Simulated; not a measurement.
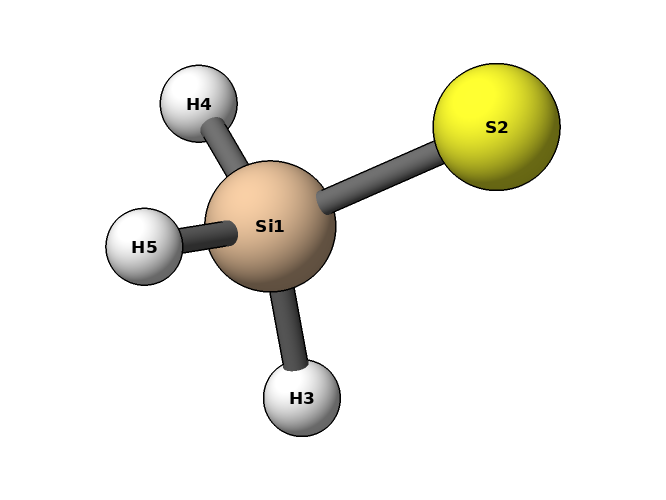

The questions are on Mulliken charges. State: neutral, doublet. The computed structure is the end point of a PBE0-D4/def2-TZVP optimisation. No frequency run is at hand to confirm it as a minimum. Properties computed with UKS PBE0-D4/def2-TZVP.

List the Mulliken charges.

| atom | value (e) |
| --- | --- |
| Si1 | 0.20 |
| S2 | −0.20 |
| H3 | −0.01 |
| H4 | −0.01 |
| H5 | 0.01 |

Mulliken values depend strongly on the basis set and can even reverse the polarity of a bond.

The PBE0-D4/def2-TZVP relaxation behind this (5 atoms in its input) took 33 s on 2 threads (processor not recorded). The program was a development build.
